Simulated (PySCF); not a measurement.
# C₂H₉B₂N (SMILES CB(C)BN): what the fields show

```xyz
14

C    -1.4124   -0.9994   -0.5454
B    -0.2589   -0.1002    0.0683
C    -0.7453    1.0810    1.0100
B     1.3497   -0.4073   -0.2184
N     2.0929    0.2219   -1.2069
H    -2.3586   -0.4749   -0.6691
H    -1.6018   -1.8119    0.1580
H    -1.1581   -1.4704   -1.4932
H     0.0146    1.4544    1.6930
H    -1.0341    1.9200    0.3745
H    -1.6285    0.8263    1.5939
H     1.9542   -1.1951    0.4256
H     3.0674    0.0399   -1.3846
H     1.7181    0.9151   -1.8328
```

Geometry: GFN2-xTB.

Level of theory: PBE0/pcSseg-1, SCF density, gas phase, non-relativistic (PySCF 2.14.0).

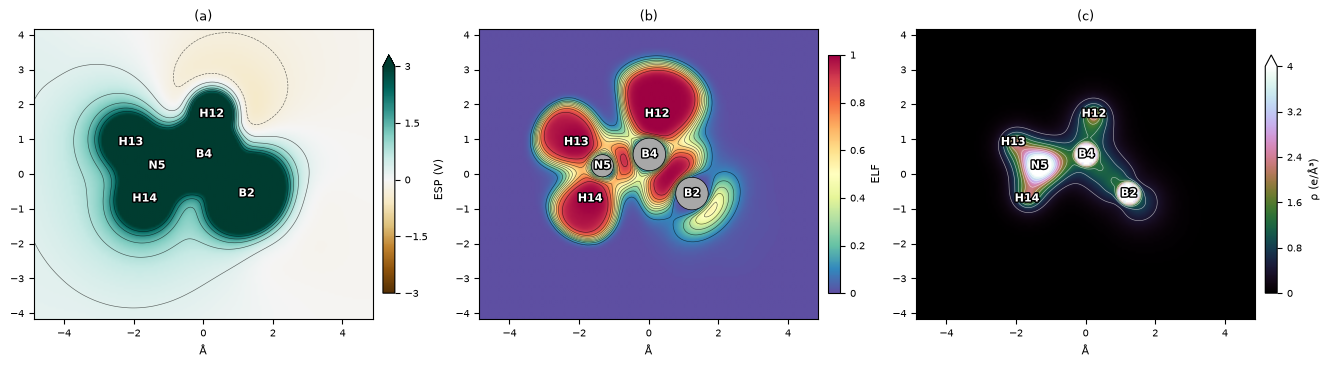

Figure 1. (a) electrostatic potential; (b) electron localisation function; (c) electron density on the plane of atoms H13, N5 and H14. Grey discs cover the atomic cores in the ELF map.

### Interpret the plot.

The section cuts through B, N and H sites.
B–N (1.39 Å): ρ is about 1.9 e/Å³ halfway; the ELF peaks at about 0.90 between the atoms; a short, strongly polar bond.
B–B (1.66 Å): ρ is about 1.1 e/Å³ halfway; the ELF peaks at about 1 between the atoms, as expected for localised, covalent bonding.
N–H (1.01 Å): the density is about 2.9 e/Å³ at the midpoint; the ELF climbs to about 1 towards the hydrogen, as it does in any bond to H: a covalent bond by its length.
B–H (1.18 Å): ρ is about 1.2 e/Å³ halfway; the ELF climbs to about 1 towards the hydrogen (an ordinary covalent bond to hydrogen).
In this plane, outside the dense part of the molecule, the potential is most negative (−0.5 V) near H12.

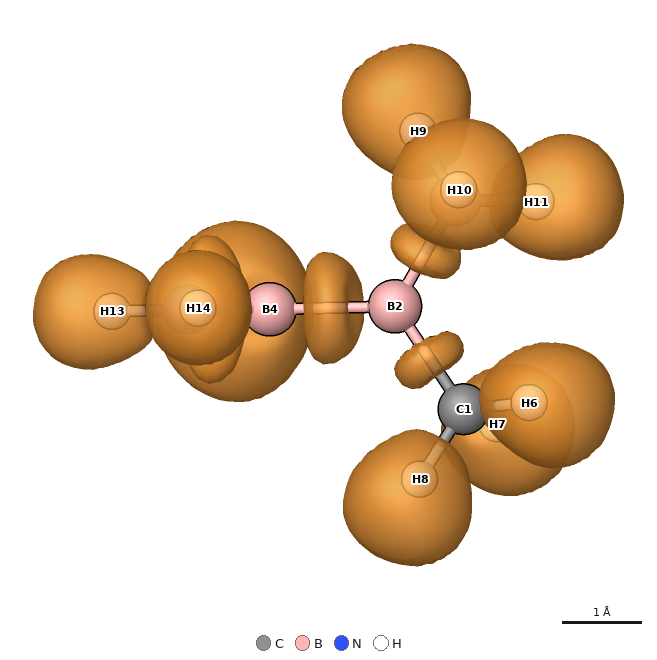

Figure 2. Isosurface of the ELF at 0.85 (orange), seen across its widest extent. Only the valence region is drawn (cores and ρ < 0.01 e/Å³ removed).

### Describe the localisation domains.

At this value the surface marks out one region between bonded B–B atoms (shared pairs), two regions between bonded B–C atoms (shared pairs), one region between bonded B–N atoms (shared pairs) and nine regions around hydrogen nuclei. Along the contacts the grid gives the following. C–B (1.59 Å): the ELF peaks at about 1 between the atoms: localised, covalent bonding.

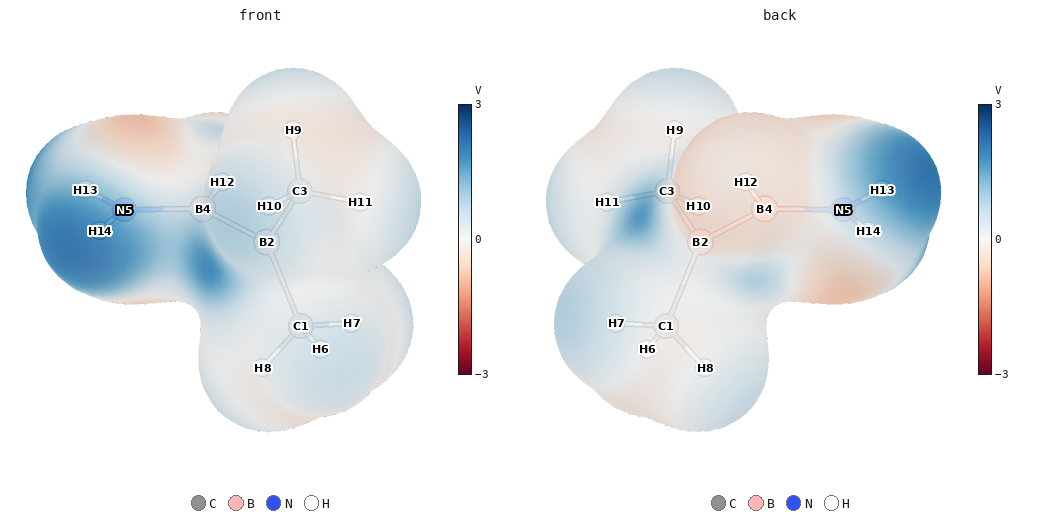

Figure 3. The molecular electrostatic potential painted on the density surface at 0.004 e/bohr³, seen from the front and from behind; the colour scale runs from red (negative) to blue (positive).

### Which sites attract a positive test charge, and which a negative one?

A positive charge is drawn to the negative regions and a negative charge to the positive ones. The most negative region (about −0.8 V) lies over N5, the most positive (about +2.2 V) over H13 and H14.

The PBE0/pcSseg-1 NMR shielding run behind this (14 atoms in its input) took 25 s on one thread of Arm Neoverse N1, with a peak memory of 0.61 GiB. The host was shared with other jobs, which can slow a run.
